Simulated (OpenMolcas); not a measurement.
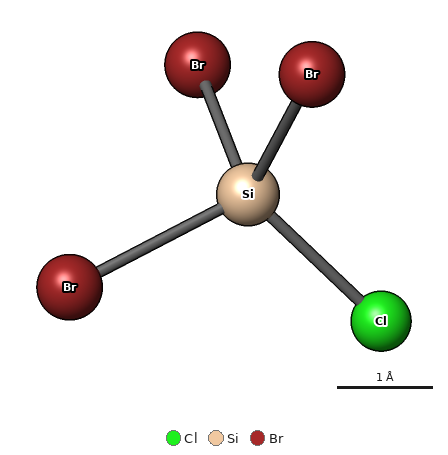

**Figure 1.** The structure (ball-and-stick view, seen at a tilt).

## Run report: SiBr₃Cl, single-point calculation (part 1 of 2)

System: SiBr₃Cl.
Method: FNO-MP2/ANO-RCC-VDZP, RHF, DKH2 (OpenMolcas 26.06).

The geometry comes from this level: GFN2-xTB.

## Input
```
* Br3ClSi FNO-MP2
&GATEWAY
Coord
5
angstrom
Cl      -0.784090      -0.180200       1.940390
Si      -0.033890      -0.007670       0.088540
Br       1.704550      -1.329530      -0.209680
Br      -1.500670      -0.534960      -1.468170
Br       0.614100       2.052350      -0.351080
Basis = ANO-RCC-VDZP
Group = NoSym
RICD
&SEWARD
&SCF
PrOrbitals = 1 1
&MBPT2
FNOMP2 = 0.2
DoMP2
Frozen = 37
```

Launched with:
```bash
export MOLCAS_MEM=1860
pymolcas job.input > job.log
```

## What the program printed
```
--- Start Module: gateway ---

                                              &GATEWAY

                       available to each process: 1.9 GB of memory, 1 thread

++    Symmetry information:
      ---------------------

                    Character Table for C1

                             E
                    a        1  x, y, xy, Rz, z, xz, Ry, yz, Rx, I
--

++    Basis set information:
      ----------------------

      Basis set label: CL.ANO-RCC...4S3P1D.

      Electronic valence basis set:
      ------------------
      Associated Effective Charge  17.000000 au
      Associated Actual Charge     17.000000 au
      Nuclear Model: Point charge

      Shell  nPrim  nBasis  Cartesian Spherical Contaminant
         s      17       4        X
         p      12       3        X
         d       5       1                 X

      Basis set label: SI.ANO-RCC...4S3P1D.

      Electronic valence basis set:
      ------------------
      Associated Effective Charge  14.000000 au
      Associated Actual Charge     14.000000 au
      Nuclear Model: Point charge

      Shell  nPrim  nBasis  Cartesian Spherical Contaminant
         s      17       4        X
         p      12       3        X
         d       5       1                 X

      Basis set label: BR.ANO-RCC...5S4P2D.

      Electronic valence basis set:
      ------------------
      Associated Effective Charge  35.000000 au
      Associated Actual Charge     35.000000 au
      Nuclear Model: Point charge

      Shell  nPrim  nBasis  Cartesian Spherical Contaminant
         s      20       5        X
         p      17       4        X
         d      11       2                 X
--

++    Molecular structure info:
      -------------------------

                    ************************************************
                    **** Cartesian Coordinates / bohr, angstrom ****
                    ************************************************

     Center  Label                x              y              z                     x              y              z
        1      CL1             -1.481715      -0.340529       3.666806             -0.784090      -0.180200       1.940390
        2      SI2             -0.064043      -0.014494       0.167316             -0.033890      -0.007670       0.088540
        3      BR3              3.221133      -2.512448      -0.396238              1.704550      -1.329530      -0.209680
        4      BR4             -2.835855      -1.010928      -2.774439             -1.500670      -0.534960      -1.468170
        5      BR5              1.160481       3.878379      -0.663445              0.614100       2.052350      -0.351080

                    ***************************************
                    *    InterNuclear Distances / bohr    *
                    ***************************************

               1 CL1           2 SI2           3 BR3           4 BR4           5 BR5
    1 CL1      0.000000
    2 SI2      3.789791        0.000000
    3 BR3      6.583489        4.165302        0.000000
    4 BR4      6.616099        4.162902        6.678136        0.000000
    5 BR5      6.597837        4.164623        6.720145        6.658252        0.000000

                    *******************************************
                    *    InterNuclear Distances / angstrom    *
                    *******************************************

               1 CL1           2 SI2           3 BR3           4 BR4           5 BR5
    1 CL1      0.000000
    2 SI2      2.005471        0.000000
    3 BR3      3.483833        2.204183        0.000000
    4 BR4      3.501089        2.202913        3.533918        0.000000
    5 BR5      3.491425        2.203824        3.556148        3.523395        0.000000
--

            Nuclear Potential Energy           1235.99802798 au

--- Stop Module: gateway /rc=_RC_ALL_IS_WELL_ ---
--- Module gateway spent 2 seconds ---

--- Start Module: seward ---

                                              &SEWARD

                       available to each process: 1.9 GB of memory, 1 thread

               SEWARD will generate:
                  Multipole Moment integrals up to order  2
                  Kinetic Energy integrals
                  Nuclear Attraction integrals (point charge)
                  One-Electron Hamiltonian integrals
                  Velocity integrals
                  Relativistic Douglas-Kroll-Hess integrals:
                    - Parametrization         : EXP
                    - DKH order of Hamiltonian: 2
                    - DKH order of Properties : 0
                         - multipole moment operators
                         - electric potential operators
                         - contact operators
                  Orbital angular momentum around (  0.2282   0.0524  -0.5662 )
                  Velocity quadrupole around (  0.2282   0.0524  -0.5662 )
                  Atomic mean-field integrals
                  RI decomposed two-electron repulsion integrals stored Cholesky style
                   - acCD auxiliary basis
                   - CD Threshold:   1.00E-04

                   Integrals are discarded if absolute value <: 1.00E-14
                   Integral cutoff threshold is set to       <: 1.00E-16

            Nuclear Potential Energy           1235.99802798 au

      Basis set specifications :
      Symmetry species         a
      Basis functions          117

--- Stop Module: seward /rc=_RC_ALL_IS_WELL_ ---
--- Module seward spent 5 seconds ---

--- Start Module: scf ---

                                                &SCF

                       available to each process: 1.9 GB of memory, 1 thread

++    Input section:
      --------------

      Header of the integral files:

      Cartesian coordinates in angstrom:
      -----------------------------------------------------
      No.  Label        X            Y            Z
      -----------------------------------------------------
       1   CL1       -0.78409000  -0.18020000   1.94039000
       2   SI2       -0.03389000  -0.00767000   0.08854000
       3   BR3        1.70455000  -1.32953000  -0.20968000
       4   BR4       -1.50067000  -0.53496000  -1.46817000
       5   BR5        0.61410000   2.05235000  -0.35108000
      -----------------------------------------------------
      Nuclear repulsion energy = 1235.99802798
--

++    Orbital specifications:
      -----------------------

      Symmetry species               1
                                     a
      Frozen orbitals                0
      Occupied orbitals             68
      Secondary orbitals            49
      Deleted orbitals               0
      Total number of orbitals     117
      Number of basis functions    117
--

      Molecular charge                           0.000

++    Optimization specifications:
      ----------------------------

      SCF Algorithm: LK-RI/DF
      LK screening threshold:                     4.50E-02
      Local-Exchange (LK) algorithm.
       - the density matrix is decomposed
      The actual AO density is used
      Number of density matrices in core                 5
      Maximum number of NDDO SCF iterations            400
      Maximum number of HF SCF iterations              400
      Threshold for SCF energy change             1.00E-09
      Threshold for density matrix                1.00E-04
      Threshold for Fock matrix                   1.50E-04
      Threshold for linear dependence             1.00E-09
      Threshold at which DIIS is turned on        1.50E-01
      Maximum depth in the DIIS procedure                5
      Maximum depth in the BFGS Hessian update          30
      Threshold at which QNR/C2DIIS is turned on  7.50E-02
      Threshold for Norm(delta) (QNR/C2DIIS)      1.00E-03
      All orbitals punched on: SCFORB
--

      Input vectors read from INPORB
      Orbital file label: *Guess orbitals

++ Convergence information
                                   SCF        iterations: Energy and convergence statistics

Iter     Tot. SCF        One-elec.       Two-elec.     Energy      Max Dij or  Max Fij      DNorm      TNorm      AccCon     Time
         Energy          Energy          Energy        Change      Delta Norm                                                in Sec.

 The total and one-electron energies are shifted by a value of      8000. a.u.

   1  -563.179931785 -6367.064828179  4567.886868414   0.00E+00    3.53E-01*   2.41E-01*    1.66E+01   6.58E+02   None         0.
   2  -563.452449003 -6382.874804984  4583.424328001  -2.73E-01*   2.04E-01*   1.15E-01*    1.65E+01   6.59E+02   EDIIS        1.
   3  -563.577905463 -6374.286645476  4574.710712033  -1.25E-01*   9.24E-02*   4.34E-02*    1.64E+01   6.58E+02   EDIIS        0.
   4  -563.618455448 -6378.268834646  4578.652351218  -4.05E-02*   8.41E-03*   1.72E-02*    1.65E+01   6.58E+02   c2DIIS       1.
   5  -563.628938990 -6377.036895406  4577.409928436  -1.05E-02*   5.66E-03*   1.60E-03*    1.64E+01   6.58E+02   QNRc2DIIS    1.
   6  -563.629014542 -6377.042767378  4577.415724856  -7.56E-05*   4.16E-03*   5.47E-04*    1.64E+01   6.58E+02   QNRc2DIIS    1.
   7  -563.629026792 -6377.015256343  4577.388201570  -1.23E-05*   8.60E-04    3.83E-04*    1.64E+01   6.58E+02   QNRc2DIIS    1.
   8  -563.629028499 -6377.031611497  4577.404555018  -1.71E-06*   2.26E-04    3.91E-05     1.64E+01   6.58E+02   QNRc2DIIS    1.
   9  -563.629028554 -6377.029372067  4577.402315532  -5.57E-08*   2.44E-05    4.55E-06     1.64E+01   6.58E+02   QNRc2DIIS    1.
  10  -563.629028556 -6377.031073845  4577.404017309  -1.98E-09*   4.97E-06    1.39E-06     1.64E+01   6.58E+02   QNRc2DIIS    1.
  11  -563.629028556 -6377.030997291  4577.403940754  -1.09E-10    1.93E-06    3.30E-07     1.64E+01   6.58E+02   QNRc2DIIS    1.

       Convergence after  11 Iterations
--

 *****************************************************************************************************************************
 *                                             SCF/KS-DFT Program, Final results                                             *
 *                                                       Final Results                                                       *
 *****************************************************************************************************************************

::    Total SCF energy                              -8563.6290285565
      One-electron energy                          -14377.0309972911
      Two-electron energy                            4577.4039407542
      Nuclear repulsion energy                       1235.9980279805
      Kinetic energy (interpolated)                  9155.8354109085
      Virial theorem                                    0.9353192411
      Total spin, S(S+1)                                0.0000000000
      Total spin, S                                     0.0000000000
      Max non-diagonal density matrix element           0.0000017331
      Max non-diagonal Fock matrix element              0.0000001374

      All orbitals with orbital energies smaller than  E(LUMO)+0.5 are printed

++    Molecular orbitals:
      -------------------

      Title: SCF orbitals

      Molecular orbitals for symmetry species 1: a

          Orbital            1         2         3         4         5         6         7         8         9        10
          Energy         -498.1231 -498.1231 -498.1227 -105.2390  -69.1148  -67.0747  -67.0746  -67.0743  -58.9831  -58.9830
          Occ. No.          2.0000    2.0000    2.0000    2.0000    2.0000    2.0000    2.0000    2.0000    2.0000    2.0000

          Orbital           11        12        13        14        15        16        17        18        19        20
          Energy          -58.9827  -58.9821  -58.9821  -58.9821  -58.9821  -58.9818  -58.9818  -10.6631  -10.1824  -10.1824
          Occ. No.          2.0000    2.0000    2.0000    2.0000    2.0000    2.0000    2.0000    2.0000    2.0000    2.0000

          Orbital           21        22        23        24        25        26        27        28        29        30
          Energy          -10.1821   -8.0656   -8.0625   -8.0625   -7.5415   -7.5415   -7.5412   -7.5345   -7.5345   -7.5345
          Occ. No.          2.0000    2.0000    2.0000    2.0000    2.0000    2.0000    2.0000    2.0000    2.0000    2.0000

          Orbital           31        32        33        34        35        36        37        38        39        40
          Energy           -7.5345   -7.5342   -7.5342   -6.3115   -4.3909   -4.3905   -4.3905   -3.1487   -3.1487   -3.1484
          Occ. No.          2.0000    2.0000    2.0000    2.0000    2.0000    2.0000    2.0000    2.0000    2.0000    2.0000

          Orbital           41        42        43        44        45        46        47        48        49        50
          Energy           -3.1455   -3.1455   -3.1454   -3.1454   -3.1452   -3.1451   -3.1377   -3.1377   -3.1377   -3.1377
          Occ. No.          2.0000    2.0000    2.0000    2.0000    2.0000    2.0000    2.0000    2.0000    2.0000    2.0000

          Orbital           51        52        53        54        55        56        57        58        59        60
          Energy           -3.1374   -3.1374   -1.1620   -1.0901   -1.0582   -1.0576   -0.7118   -0.5851   -0.5647   -0.5639
          Occ. No.          2.0000    2.0000    2.0000    2.0000    2.0000    2.0000    2.0000    2.0000    2.0000    2.0000

          Orbital           61        62        63        64        65        66        67        68        69        70
          Energy           -0.5006   -0.4999   -0.4659   -0.4605   -0.4600   -0.4321   -0.4315   -0.4224    0.0719    0.1259
          Occ. No.          2.0000    2.0000    2.0000    2.0000    2.0000    2.0000    2.0000    2.0000    0.0000    0.0000
```

Cost: the OpenMolcas run behind this (5 atoms in its input) took 17 s on one thread of Arm Neoverse V1. The host was shared with other jobs, which can slow a run.
